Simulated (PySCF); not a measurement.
# C₄H₂Ra: single-point calculation

The run: single-point calculation of C₄H₂Ra (Ra(CCH)2). Method and program: RKS TPSS, Ra CRENBL with ECP78, C def2-SVP, H def2-SVP; non-relativistic Hamiltonian with a scalar-relativistic core potential; density fitting (PySCF 2.14.0).

It belongs to a series of runs on one base structure; here: finer grid at the relaxed geometry.

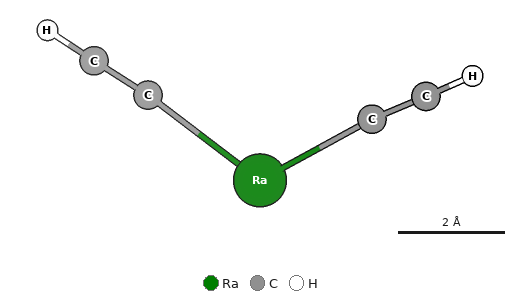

*The structure (ball-and-stick view, seen at a tilt). Sticks mark near contacts.*

Bond lengths as drawn: C–C 1.24 Å, C–H 1.08 Å and C–Ra 2.71 Å.

### The input
```python
mol = gto.M(atom='''
Ra    -1.62436     0.34075     0.00000
C     -0.22465     0.04713     2.30374
C      0.32067    -0.06727     3.41431
H      0.80823    -0.16955     4.37208
C     -0.22465     0.04713    -2.30374
C      0.32067    -0.06727    -3.41431
H      0.80823    -0.16955    -4.37208''',
    basis={'Ra': 'CRENBL', 'C': 'def2-SVP', 'H': 'def2-SVP'},
    ecp={'Ra': 'CRENBL'},
    charge=0, spin=0)
mf = dft.RKS(mol, xc='TPSS')
mf.grids.atom_grid = (75, 302)  # f atoms: at least (60, 302), unpruned
mf = mf.density_fit()  # Ra AutoAux, C def2-universal-JKFIT, H def2-universal-JKFIT
mf.conv_tol = 1e-09; mf.max_cycle = 55
mf.kernel(dm0)
```

The script is an equivalent of the set-up of the self-consistent field. The run itself was carried out by a driver, which started from the orbitals of the step before it where there was one and computed the further properties.

Run as:
```bash
OMP_NUM_THREADS=2 python <driver script>
```

### Log
```
init E= -177.49690645028
  HOMO = -0.191336256478447  LUMO = -0.0779008948670654  gap/eV = 3.08673
cycle= 1 E= -177.496906607454  delta_E= -1.57e-07  |g|= 0.000492  |ddm|= 0.0105
  HOMO = -0.191370423868294  LUMO = -0.0778641883954734  gap/eV = 3.08866
cycle= 2 E= -177.496905897555  delta_E= 7.1e-07  |g|= 0.00166  |ddm|= 0.00251
  HOMO = -0.191356314582597  LUMO = -0.0778863661208042  gap/eV = 3.08767
cycle= 3 E= -177.496906678472  delta_E= -7.81e-07  |g|= 8.61e-05  |ddm|= 0.00189
  HOMO = -0.191343040252163  LUMO = -0.0778871309880333  gap/eV = 3.08729
cycle= 4 E= -177.496906680689  delta_E= -2.22e-09  |g|= 3.53e-05  |ddm|= 0.000485
  HOMO = -0.191345611014642  LUMO = -0.0778871399208416  gap/eV = 3.08736
cycle= 5 E= -177.496906680921  delta_E= -2.32e-10  |g|= 2.33e-05  |ddm|= 0.00012
  HOMO = -0.191346631260901  LUMO = -0.0778867276909434  gap/eV = 3.08740
Extra cycle  E= -177.496906679419  delta_E= 1.5e-09  |g|= 7.7e-05  |ddm|= 0.000127
converged SCF energy = -177.496906679419
```

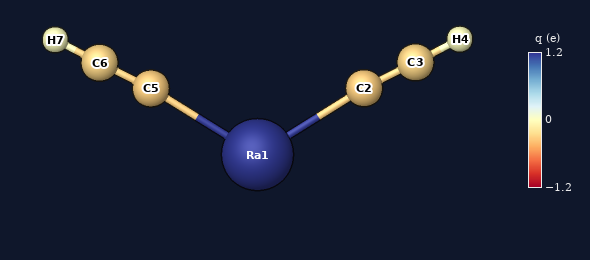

*Mulliken charges, as the colour of each atom (ball-and-stick view, seen on its broad side; atoms are numbered from 1 in the order of the input).*

By element: Ra +1.18, C −0.32 to −0.28 and H 0.00 e.

### Summary

| quantity | value |
| --- | --- |
| outcome | converged |
| total energy | −177.496907 hartree |
| HOMO | −5.21 eV |
| LUMO | −2.12 eV |
| largest force (length of the vector) | 0.018 eV/Å |
| dipole moment | 7.43 D |
| hardware | 2 threads of Arm Neoverse V1, 24 GiB of memory available, shared host |
| wall time | 24 s (CPU time 48 s) |
| peak memory | 1.4 GiB |
